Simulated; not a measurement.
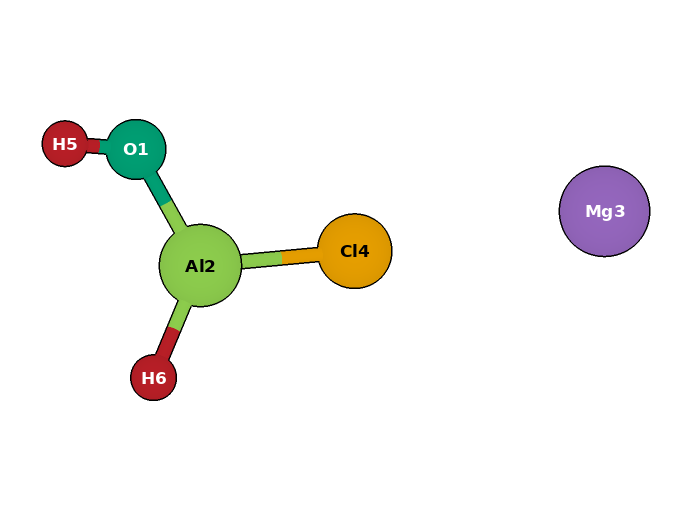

Computed geometry: PBE-D4/def2-SVP optimisation. No frequency run is at hand to confirm it as a minimum.

Give the bond lengths.

```json
{"bond": "O1–Al2", "length (Å)": "1.710"}
{"bond": "O1–H5", "length (Å)": "0.970"}
{"bond": "Al2–Cl4", "length (Å)": "2.120"}
{"bond": "Al2–H6", "length (Å)": "1.584"}
```

Timing: a run of the calculation behind this (6 atoms in its input) took 13 s of wall time on 2 threads of Arm Neoverse V1. The host was shared, so the time is rough. The program was a development build.
